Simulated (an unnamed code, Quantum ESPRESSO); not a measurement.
# Work function of Li(110), 5 layers, one monolayer of Mg on longbridge sites, part 2 of 6

How much energy does it take to lift an electron out of Li(110), 5 layers, one monolayer of Mg on longbridge sites, and how far do the settings matter?

Quantum ESPRESSO 7.5; plane-wave DFT, PBE, GBRV ultrasoft pseudopotentials; geometry and cross-check by the unnamed code with PAW datasets.

So far. Step 2 (Relaxation with the unnamed code): The relaxation lowers the energy by 13 meV an atom. Held were the atoms numbered 1, 2 and 3; the forces quoted are those on the free ones.

## 3. SCF with pw.x

A dipole correction (tefield, dipfield, eamp = 0) lets each face keep its own vacuum level; its ramp sits in the vacuum at emaxpos, and symmetry is switched off.

Level of this step: plane-wave DFT, PBE, GBRV ultrasoft pseudopotentials (Quantum ESPRESSO 7.5).

File scf.in:

```
&control
  prefix = 'scf'
  outdir = './out'
  pseudo_dir = './pseudo'
  calculation = 'scf'
  tprnfor = .true.
  tefield = .true.
  dipfield = .true.
/
&system
  ibrav = 0
  nat = 6
  ntyp = 2
  ecutwfc = 40
  ecutrho = 200
  occupations = 'smearing'
  smearing = 'mv'
  degauss = 0.02
  edir = 3
  emaxpos = 0.97
  eopreg = 0.04
  eamp = 0.0
/
&electrons
  conv_thr = 1e-07
  mixing_beta = 0.4
  electron_maxstep = 120
  mixing_mode = 'local-TF'
/
ATOMIC_SPECIES
  Li  6.9400  li_pbe_v1.4.uspp.F.UPF
  Mg  24.3050  mg_pbe_v1.4.uspp.F.UPF
CELL_PARAMETERS angstrom
  2.46780266630000 -1.74500000000000 0.00000000000000
  2.46780266630000 1.74500000000000 0.00000000000000
  0.00000000000000 0.00000000000000 28.87121066540000
ATOMIC_POSITIONS crystal
  Li  0.000000000000 0.000000000000 0.287483614600
  Li  0.500000000000 0.500000000000 0.372959859300
  Li  0.000000000000 0.000000000000 0.458436103900
  Li  0.500000000000 0.500000000000 0.542553384357
  Li  0.000000000000 0.000000000000 0.625495266325
  Mg  0.500000000000 0.500000000000 0.708725079707
K_POINTS automatic
  8 8 1 0 0 0
```

Launch:

```
> OMP_NUM_THREADS=1 mpirun -n 2 pw.x -nk 2 -in scf.in > scf.out
```

The log of the run:

```text
Program PWSCF v.7.5 starts
[citation notice left out]

     Parallel version (MPI & OpenMP), running on       2 processor cores
     Number of MPI processes:                 2
     Threads/MPI process:                     1

     MPI processes distributed on     1 nodes
[...]
Current dimensions of program PWSCF are:
     Max number of different atomic species (ntypx) = 10
     Max number of k-points (npk) =  40000
     Max angular momentum in pseudopotentials (lmaxx) =  4
     Presently no symmetry can be used with electric field

     K-points division:     npool     =       2
     Subspace diagonalization in iterative solution of the eigenvalue problem:
     a serial algorithm will be used

     G-vector sticks info
     --------------------
     sticks:   dense  smooth     PW     G-vecs:    dense   smooth      PW
     Sum         483     395    129                80083    57473   10565

     Using Slab Decomposition

     bravais-lattice index     =            0
     lattice parameter (alat)  =       5.7116  a.u.
     unit-cell volume          =    1678.0212 (a.u.)^3
     number of atoms/cell      =            6
     number of atomic types    =            2
     number of electrons       =        25.00
     number of Kohn-Sham states=           17
     kinetic-energy cutoff     =      40.0000  Ry
     charge density cutoff     =     200.0000  Ry
     scf convergence threshold =      1.0E-07
     mixing beta               =       0.4000
     number of iterations used =            8  local-TF  mixing
     Exchange-correlation=  SLA  PW   PBX  PBC
                           (   1   4   3   4   0   0   0)

     celldm(1)=   5.711562  celldm(2)=   0.000000  celldm(3)=   0.000000
     celldm(4)=   0.000000  celldm(5)=   0.000000  celldm(6)=   0.000000

     crystal axes: (cart. coord. in units of alat)
               a(1) = (   0.816497  -0.577350   0.000000 )
               a(2) = (   0.816497   0.577350   0.000000 )
               a(3) = (   0.000000   0.000000   9.552322 )

     reciprocal axes: (cart. coord. in units 2 pi/alat)
               b(1) = (  0.612372 -0.866025  0.000000 )
               b(2) = (  0.612372  0.866025 -0.000000 )
               b(3) = ( -0.000000  0.000000  0.104687 )

     PseudoPot. # 1 for Li read from file:
     ./pseudo/li_pbe_v1.4.uspp.F.UPF
     Pseudo is Ultrasoft, Zval =  3.0
     Generated by new atomic code, or converted to UPF format
     Using radial grid of  751 points,  5 beta functions with:
                l(1) =   0
                l(2) =   0
                l(3) =   0
                l(4) =   1
                l(5) =   1
     Q(r) pseudized with 10 coefficients,  rinner =    1.150   1.150   1.150

     PseudoPot. # 2 for Mg read from file:
     ./pseudo/mg_pbe_v1.4.uspp.F.UPF
     Pseudo is Ultrasoft, Zval = 10.0
     Generated by new atomic code, or converted to UPF format
     Using radial grid of  821 points,  7 beta functions with:
                l(1) =   0
                l(2) =   0
                l(3) =   0
                l(4) =   1
                l(5) =   1
                l(6) =   2
                l(7) =   2
     Q(r) pseudized with  8 coefficients,  rinner =    1.200   1.200   1.200
                                                       1.200   1.200

     atomic species   valence    mass     pseudopotential
     Li                3.00     6.94000     Li( 1.00)
     Mg               10.00    24.30500     Mg( 1.00)

     No symmetry found

   Cartesian axes

     site n.     atom                  positions (alat units)
         1        Li     tau(   1) = (   0.0000000   0.0000000   2.7461360  )
         2        Li     tau(   2) = (   0.8164966   0.0000000   3.5626325  )
         3        Li     tau(   3) = (   0.0000000   0.0000000   4.3791291  )
         4        Li     tau(   4) = (   0.8164966   0.0000000   5.1826444  )
         5        Li     tau(   5) = (   0.0000000   0.0000000   5.9749320  )
         6        Mg     tau(   6) = (   0.8164966   0.0000000   6.7699699  )

     number of k points=    34  Marzari-Vanderbilt smearing, width (Ry)=  0.0200
                       cart. coord. in units 2pi/alat
        k(    1) = (   0.0000000   0.0000000   0.0000000), wk =   0.0312500
        k(    2) = (   0.0765466   0.1082532   0.0000000), wk =   0.0625000
        k(    3) = (   0.1530931   0.2165064   0.0000000), wk =   0.0625000
        k(    4) = (   0.2296397   0.3247595   0.0000000), wk =   0.0625000
        k(    5) = (  -0.3061862  -0.4330127   0.0000000), wk =   0.0312500
        k(    6) = (   0.0765466  -0.1082532   0.0000000), wk =   0.0625000
        k(    7) = (   0.1530931   0.0000000   0.0000000), wk =   0.0625000
        k(    8) = (   0.2296397   0.1082532   0.0000000), wk =   0.0625000
        k(    9) = (   0.3061862   0.2165064   0.0000000), wk =   0.0625000
        k(   10) = (  -0.2296397  -0.5412659   0.0000000), wk =   0.0625000
[...]
k(   34) = (  -0.6123724   0.0000000   0.0000000), wk =   0.0312500

     Dense  grid:    80083 G-vectors     FFT dimensions: (  25,  25, 250)

     Smooth grid:    57473 G-vectors     FFT dimensions: (  24,  24, 225)

     Initial potential from superposition of free atoms

     starting charge      22.4461, renormalised to      25.0000

     negative rho (up, down):  3.360E-04 0.000E+00

     Adding external electric field

     Computed dipole along edir(3) :
        Dipole              -11.0171 Ry au,        -28.0028 Debye
        Dipole field         -0.0825 Ry au,

        Potential amp.        8.6426 Ry
        Total length         52.3763 bohr

     Starting wfcs are   30 randomized atomic wfcs

     Self-consistent Calculation

     iteration #  1     ecut=    40.00 Ry     beta= 0.40
     Davidson diagonalization with overlap
     c_bands:  1 eigenvalues not converged
     c_bands:  1 eigenvalues not converged
     c_bands:  2 eigenvalues not converged
     c_bands:  1 eigenvalues not converged
     c_bands:  1 eigenvalues not converged
     c_bands:  1 eigenvalues not converged
     c_bands:  1 eigenvalues not converged
     c_bands:  1 eigenvalues not converged
     c_bands:  1 eigenvalues not converged
     c_bands:  1 eigenvalues not converged
     c_bands:  1 eigenvalues not converged
     ethr =  1.00E-02,  avg # of iterations = 19.2

[...]
negative rho (up, down):  2.771E-01 0.000E+00

[...]
Dipole                0.5717 Ry au,          1.4530 Debye
[...]
total energy              =    -200.66860544 Ry
     estimated scf accuracy    <      30.76321995 Ry

[... 35 further iterations ...]
     iteration # 48     ecut=    40.00 Ry     beta= 0.40
[...]
negative rho (up, down):  6.227E-03 0.000E+00

[...]
Dipole               -0.0420 Ry au,         -0.1066 Debye
[...]
total energy              =    -197.64068846 Ry
     estimated scf accuracy    <       0.01193052 Ry

     iteration # 49     ecut=    40.00 Ry     beta= 0.40
[...]
negative rho (up, down):  3.665E-03 0.000E+00

[...]
Dipole               -0.0612 Ry au,         -0.1556 Debye
[...]
total energy              =    -197.64163602 Ry
     estimated scf accuracy    <       0.03363768 Ry

     iteration # 50     ecut=    40.00 Ry     beta= 0.40
[...]
negative rho (up, down):  2.496E-04 0.000E+00

[...]
Dipole               -0.0402 Ry au,         -0.1022 Debye
[...]
total energy              =    -197.64163492 Ry
     estimated scf accuracy    <       0.00295016 Ry

     iteration # 51     ecut=    40.00 Ry     beta= 0.40
[...]
c_bands:  1 eigenvalues not converged
     c_bands:  1 eigenvalues not converged
[...]
negative rho (up, down):  2.392E-05 0.000E+00

[...]
Dipole               -0.0505 Ry au,         -0.1284 Debye
[...]
total energy              =    -197.64179769 Ry
     estimated scf accuracy    <       0.00053195 Ry

     iteration # 52     ecut=    40.00 Ry     beta= 0.40
[...]
negative rho (up, down):  3.583E-04 0.000E+00

[...]
Dipole               -0.0414 Ry au,         -0.1051 Debye
[...]
total energy              =    -197.64182266 Ry
     estimated scf accuracy    <       0.00010827 Ry

     iteration # 53     ecut=    40.00 Ry     beta= 0.40
[...]
negative rho (up, down):  6.999E-05 0.000E+00

[...]
Dipole               -0.0433 Ry au,         -0.1100 Debye
[...]
total energy              =    -197.64181987 Ry
     estimated scf accuracy    <       0.00038666 Ry

     iteration # 54     ecut=    40.00 Ry     beta= 0.40
[...]
negative rho (up, down):  2.861E-05 0.000E+00

[...]
Dipole               -0.0442 Ry au,         -0.1123 Debye
[...]
total energy              =    -197.64182289 Ry
     estimated scf accuracy    <       0.00001096 Ry

     iteration # 55     ecut=    40.00 Ry     beta= 0.40
[...]
negative rho (up, down):  1.836E-05 0.000E+00

[...]
Dipole               -0.0447 Ry au,         -0.1135 Debye
[...]
total energy              =    -197.64182281 Ry
     estimated scf accuracy    <       0.00000541 Ry

     iteration # 56     ecut=    40.00 Ry     beta= 0.40
[...]
negative rho (up, down):  3.509E-05 0.000E+00

[...]
Dipole               -0.0445 Ry au,         -0.1132 Debye
[...]
total energy              =    -197.64182306 Ry
     estimated scf accuracy    <       0.00000156 Ry

     iteration # 57     ecut=    40.00 Ry     beta= 0.40
[...]
negative rho (up, down):  2.014E-05 0.000E+00

[...]
Dipole               -0.0455 Ry au,         -0.1156 Debye
[...]
End of self-consistent calculation

          k = 0.0000 0.0000 0.0000 (  7183 PWs)   bands (ev):

   -76.8987 -47.8242 -47.4094 -47.3542 -47.3452 -47.2001 -43.6911 -43.6429
   -43.6374  -6.0087  -4.1608  -3.7103  -2.9690  -2.0917  -1.2174  -0.5930
     2.0376

          k = 0.0765 0.1083 0.0000 (  7203 PWs)   bands (ev):

   -76.8984 -47.8230 -47.4082 -47.3527 -47.3444 -47.1989 -43.6906 -43.6458
   -43.6393  -5.7283  -3.9422  -3.4902  -2.7453  -1.8591  -0.9639  -0.3129
     2.2468

          k = 0.1531 0.2165 0.0000 (  7168 PWs)   bands (ev):

   -76.8976 -47.8202 -47.4053 -47.3489 -47.3425 -47.1961 -43.6895 -43.6561
   -43.6404  -4.8955  -3.2864  -2.8343  -2.0876  -1.1873  -0.2341   0.5196
     2.5367

          k = 0.2296 0.3248 0.0000 (  7161 PWs)   bands (ev):

   -76.8968 -47.8174 -47.4024 -47.3447 -47.3412 -47.1933 -43.6883 -43.6672
   -43.6408  -3.5374  -2.2016  -1.7786  -1.1011  -0.3302   0.4575   0.9676
     1.9142

          k =-0.3062-0.4330 0.0000 (  7150 PWs)   bands (ev):

   -76.8964 -47.8163 -47.4012 -47.3421 -47.3414 -47.1921 -43.6879 -43.6718
   -43.6409  -1.7938  -1.6739  -0.7865  -0.7312  -0.6401  -0.5050   0.4211
     2.3011

          k = 0.0765-0.1083 0.0000 (  7203 PWs)   bands (ev):

   -76.8984 -47.8230 -47.4082 -47.3527 -47.3444 -47.1989 -43.6906 -43.6458
   -43.6393  -5.7283  -3.9422  -3.4902  -2.7453  -1.8591  -0.9639  -0.3129
     2.2467

[...]
the Fermi energy is    -0.7900 ev

!    total energy              =    -197.64182311 Ry
     estimated scf accuracy    <       0.00000004 Ry
     smearing contrib. (-TS)   =       0.00000012 Ry
     internal energy E=F+TS    =    -197.64182323 Ry

     The total energy is F=E-TS. E is the sum of the following terms:
     one-electron contribution =    -723.53505525 Ry
     hartree contribution      =     350.16664559 Ry
     xc contribution           =     -33.67737825 Ry
     ewald contribution        =     209.40394921 Ry
     electric field correction =       0.00001548 Ry

     convergence has been achieved in  57 iterations

     Forces acting on atoms (cartesian axes, Ry/au):

     atom    1 type  1   force =     0.00000153    0.00000071    0.00366160
     atom    2 type  1   force =    -0.00000022   -0.00000184   -0.00196128
     atom    3 type  1   force =     0.00000055   -0.00000483   -0.00157798
     atom    4 type  1   force =     0.00000228   -0.00000008    0.00029261
     atom    5 type  1   force =     0.00000302   -0.00000095   -0.00018509
     atom    6 type  2   force =    -0.00000716    0.00000699   -0.00022985

     Total force =     0.004463     Total SCF correction =     0.000947
     SCF correction compared to forces is large: reduce conv_thr to get better values

[...]
=------------------------------------------------------------------------------=
   JOB DONE.
=------------------------------------------------------------------------------=
[key lines of the parts left out:]
Dipole field         -0.0003 Ry au,
```

Read from the output:

```
free energy             : -2689.0540 eV
Fermi energy            : -0.79 eV
dipole along the normal : -0.02407 e·Å
```

The run needed 57 iterations to bring the estimated error under 1e-07 Ry; the largest force on any atom, held or free, is 0.09 eV/Å.

## 4. Potential by pp.x

plot_num = 11 writes the bare and Hartree potential. It leaves out exchange and correlation, which fade slowly, so it flattens close to the surface.

File pot.in:

```
&inputpp
  prefix = 'scf'
  outdir = './out'
  filplot = 'pot.dat'
  plot_num = 11
/
```

Launch:

```
> OMP_NUM_THREADS=1 mpirun -n 2 pp.x -in pot.in > pot.out
```

The log of the run:

```text
[banner, memory and clock lines left out]
Program POST-PROC v.7.5 starts

          URL

     ./out/scf.save/

     IMPORTANT: XC functional enforced from input :
     Exchange-correlation= PBE
                           (   1   4   3   4   0   0   0)
     Any further DFT definition will be discarded
     Please, verify this is what you really want

     negative rho (up, down):  2.014E-05 0.000E+00

     Adding external electric field

     Computed dipole along edir(3) :
        Dipole               -0.0455 Ry au,         -0.1156 Debye
        Dipole field         -0.0003 Ry au,

        Potential amp.        0.0357 Ry
        Total length         52.3763 bohr

     Calling punch_plot, plot_num =  11

     Adding external electric field

     Computed dipole along edir(3) :
        Dipole               -0.0455 Ry au,         -0.1156 Debye
        Dipole field         -0.0003 Ry au,

        Potential amp.        0.0357 Ry
        Total length         52.3763 bohr

     Writing data to file  pot.dat
     Message from routine chdens:
     namelist plot not found or invalid, exiting
```

This step gave:

| Quantity | Value |
| --- | --- |
| work function of the upper face | 3.784 eV |
| slope of the potential above | 7.36e-4 eV/Å |
| upper vacuum line continued to the top atoms, over the Fermi level | 3.780 eV |
| work function of the lower face | 3.279 eV |
| slope of the potential below | -7.31e-4 eV/Å |
| lower vacuum line continued to the bottom atoms, over the Fermi level | 3.275 eV |

The potential energy, planar mean oscillates, so the rows of the table below give means over windows of 2.43 Å about each position, cut where the curve ends. Its maxima inside the range that stand out by 2 % of the span (Å: eV): 9.5: 1.84, 12.0: 1.89, 14.4: 1.77, 16.9: 1.76, 19.1: 1.16, 27.7: 3.78. Its minima: 8.2: -2.71, 10.7: -2.44, 13.3: -2.35, 15.7: -2.36, 18.0: -2.18, 20.4: -11.3.

Electrostatic potential energy of an electron, with the sawtooth; zero at the Fermi level. Potential energy, planar mean against z; means over each step:

| z (Å) | potential energy, planar mean (eV) |
| --- | --- |
| 1.22 | 3.29 |
| 3.65 | 3.27 |
| 6.08 | 2.79 |
| 8.51 | -0.430 |
| 10.94 | -0.192 |
| 13.37 | -0.168 |
| 15.80 | -0.190 |
| 18.23 | -0.257 |
| 20.66 | -4.22 |
| 23.09 | 3.46 |
| 25.52 | 3.78 |
| 27.95 | 3.72 |

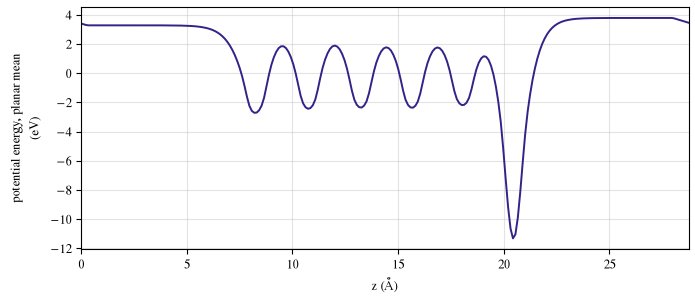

Potential energy, planar mean against z.

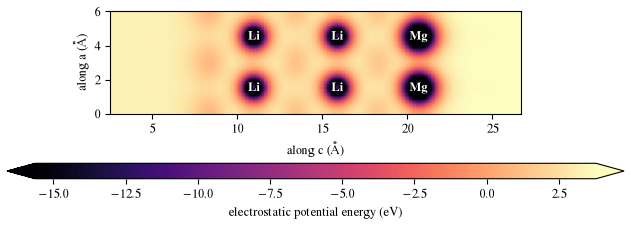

Electrostatic potential energy in the ca plane at fractional y = 0.500, with atoms of Li and Mg within 0.2 Å of it. With pseudopotentials it is smooth inside the atoms' cores, unlike the true potential. The far vacuum is left out of the map.

The vacuum is flat to 0.7 meV/Å, so its level is well defined. Inside the slab the curve depends on the local part of the pseudopotentials; only the vacuum level has a meaning of its own.

## 5. Planar and running averages

A running mean over one period damps the atomic wiggles and leaves the mean of this pseudopotential's potential.

File avg.in:

```
1
pot.dat
1.0
468
3
4.6634711690
```

Launch:

```
> OMP_NUM_THREADS=1 average.x < avg.in > avg.out
```

The log of the run:

```text
[banner, memory and clock lines left out]
Program AVERAGE v.7.5 starts

          URL

     Reading header from file  pot.dat
     Reading data from file  pot.dat
     Output written to file avg.dat

[...]
```

Numbers from this step:

```
average.x's running mean inside the slab, on the run's own zero                  : -0.9245 eV
mean potential by an exact Fourier window inside the slab, on the run's own zero : -0.9241 eV
```

The potential energy (planar mean) oscillates, so the rows of the table below give means over windows of 2.41 Å about each position, cut where the curve ends. Its maxima inside the range that stand out by 2 % of the span (Å: eV): 9.5: 1.86, 12.0: 1.89, 14.4: 1.77, 16.8: 1.76, 19.1: 1.16, 27.9: 3.79. Its minima: 8.2: -2.72, 10.7: -2.44, 13.3: -2.36, 15.7: -2.37, 18.1: -2.19, 20.5: -11.3.

Electrostatic potential energy of an electron, with the sawtooth; zero at the Fermi level; window 2.4678 Å. Table of potential energy by z; means over each step:

| z (Å) | planar mean (eV) | running mean (eV) |
| --- | --- | --- |
| 1.21 | 3.29 | 3.32 |
| 3.62 | 3.28 | 3.27 |
| 6.03 | 2.84 | 2.51 |
| 8.44 | -0.460 | -0.215 |
| 10.85 | -0.212 | -0.160 |
| 13.26 | -0.179 | -0.151 |
| 15.67 | -0.206 | -0.193 |
| 18.08 | -0.201 | -0.547 |
| 20.48 | -4.35 | -3.44 |
| 22.90 | 3.31 | 2.74 |
| 25.30 | 3.78 | 3.78 |
| 27.72 | 3.72 | 3.68 |

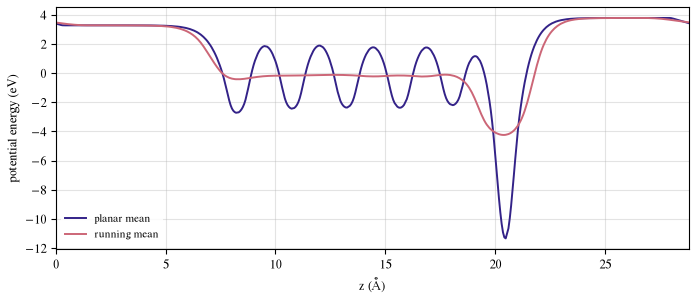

Potential energy against z.

Where the running mean is not flat inside, average.x's window, rounded to the grid, doesn't match the spacings there.

[end of part 2 of 6]

[Logs are printed without paths, hosts, clocks, repeated set-up lines and the standing remarks that a program may print on its own settings, such as how far it seeks lower states.]

[Hosts, paths, dates, database ids (printed as entryN), source tags and the programs' standing remarks are cut or masked in the printed files.]

[Maps of the electrostatic potential energy from the unnamed code leave out the sawtooth potential of an applied field or a dipole correction, so their vacuum need not be flat; planar profiles and work functions include it.]
